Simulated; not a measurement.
# Work function of Ti(0001) under Br

PBE in the unnamed code; the work function is that of the covered face.

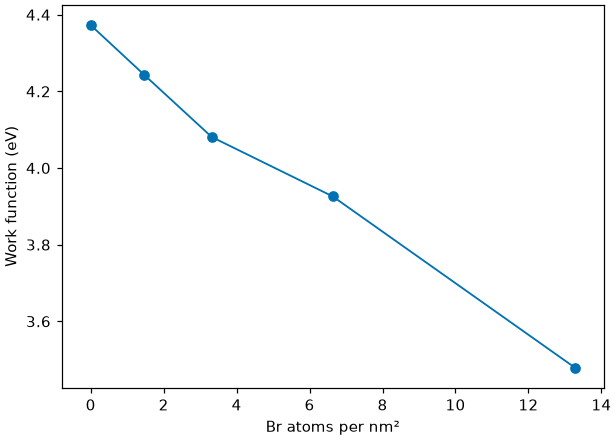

The clean face has 4.37 eV. With Br the work function falls to 3.48 eV at 13.3 per nm², the densest layer that was run. Br was placed in fcc hollows in every run. Whether layers this dense form on the real surface, or with other sites, isn't tested.

| Br per nm² | work function (eV) |
| --- | --- |
| 0.00 | 4.37 |
| 1.47 | 4.24 |
| 3.32 | 4.08 |
| 6.63 | 3.93 |
| 13.27 | 3.48 |

Values given without a source come from calculations.

Measured cost of this study's runs, whether or not they are used above (unnamed code, PBE, cutoff 420 eV), all on 4 threads of Arm Neoverse V1, shared host:

| run | formula | atoms | k-mesh | wall time |
| --- | --- | --- | --- | --- |
| relaxation of atoms | Ti | 4 | 12×12×1 | 9.6 s |
| relaxation of atoms | Ti36Br | 37 | 4×4×1 | 8.8 min |
| relaxation of atoms and DOS | Ti16Br | 17 | 6×6×1 | 94 s |
| relaxation of atoms and DOS | Ti8Br | 18 | 6×6×1 | 3.9 min |
| relaxation of atoms | Ti4Br | 5 | 12×12×1 | 15 s |
